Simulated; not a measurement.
System: YbFe2N4, space group R-3m (No. 166), 7 atoms in the cell, a structure borrowed from another compound.

Space group R-3m:H (No. 166). a = 3.521 Å, b = 3.521 Å, c = 25.531 Å, α = 90.00°, β = 90.00°, γ = 120.00°
| atom | site | symmetry | x | y | z |
| --- | --- | --- | --- | --- | --- |
| Yb | 3a | -3m | 0.0000 | 0.0000 | 0.0000 |
| Fe | 6c | 3m | 0.3333 | 0.6667 | 0.8817 |
| N | 6c | 3m | 0.3333 | 0.6667 | 0.9592 |
| N | 6c | 3m | 0.3333 | 0.6667 | 0.7959 |

Level of theory: DFT with r2SCAN, PAW plane waves, no spin polarisation, 6×6×6 k mesh, 500 eV cutoff.

Predict the main features of the density of states.

It is a metal. The density of states at the Fermi level is about 10 per eV and cell (mean within 0.25 eV), or 1.5 per atom. By projected weight, the states within 0.3 eV of the Fermi level are Fe 3d (50 %) and N 2p (30 %). Over the range shown, the centre of the Fe 3d weight lies 0.9 eV below the Fermi level, and about 65 % of the shell is filled. The tallest peak in the window is at −0.9 eV; by projected weight it is Yb 4f (80 %) and Fe 3d (20 %).

The run has no spin polarisation, so a magnetic state may lie lower. The structure was built from a prototype or by substitution, so it need not be a known phase. The atoms aren't at rest in this cell (largest force 2.7 eV/Å), so the relaxed material can differ. The cell is at −30 GPa in this functional. Spin-orbit coupling is left out, which matters for Yb.

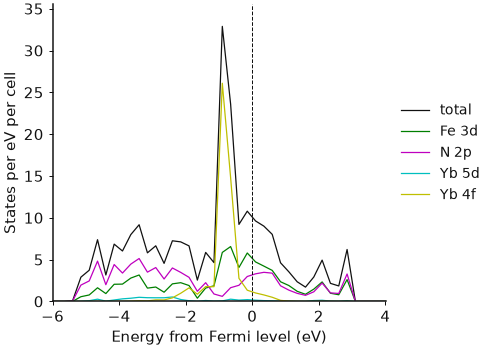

Density of states. Energies are counted from the Fermi level. The partial curves are projected on Löwdin-orthogonalised atomic shells.

Cost: the run behind this (7 atoms in its input) needed 2.1 min of wall time on one thread (processor not recorded). The program was a development build.
